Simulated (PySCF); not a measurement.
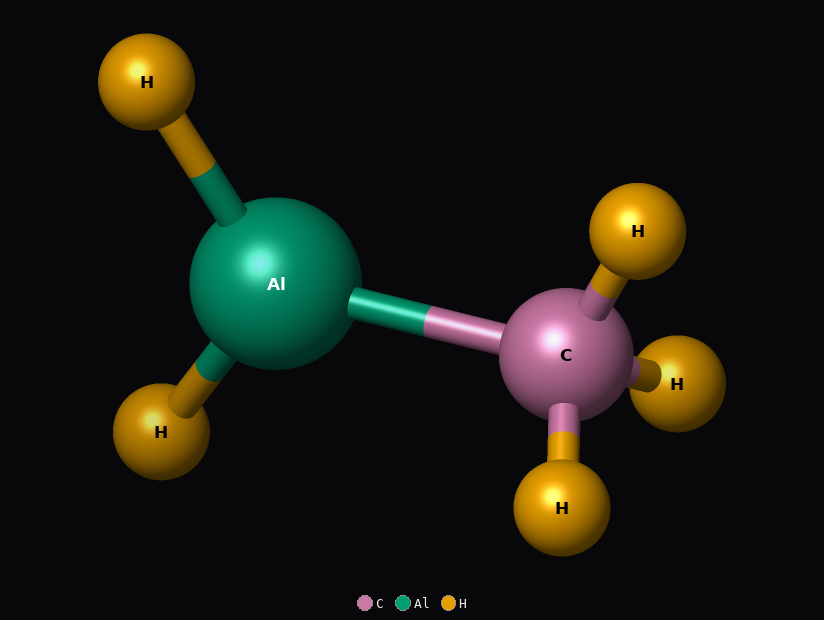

The geometry was computed by an optimisation with PBE0-D3(BJ)/def2-SVP. No frequency run is at hand to confirm it as a minimum. Level of theory: CAM-B3LYP/def2-SVPD, gas phase (PySCF 2.14.0). Excitations: vertical, linear response.

Computed properties:

The species is CH5Al (`[CH3][AlH2]`).
- dipole moment: 0.70 D
- HOMO energy (Kohn–Sham orbital): −9.50 eV
- LUMO energy (Kohn–Sham orbital): −0.37 eV
- HOMO–LUMO gap: 9.13 eV
- mean static polarisability: 43.3 bohr³
- lowest vertical singlet excitation: 5.40 eV
- its oscillator strength: 0.003
- brightest of the 6 lowest singlets: 7.39 eV
- its oscillator strength: 0.12

The TDDFT CAM-B3LYP/def2-SVPD run behind this (7 atoms in its input) needed 4.6 s of wall time on one thread (processor not recorded).
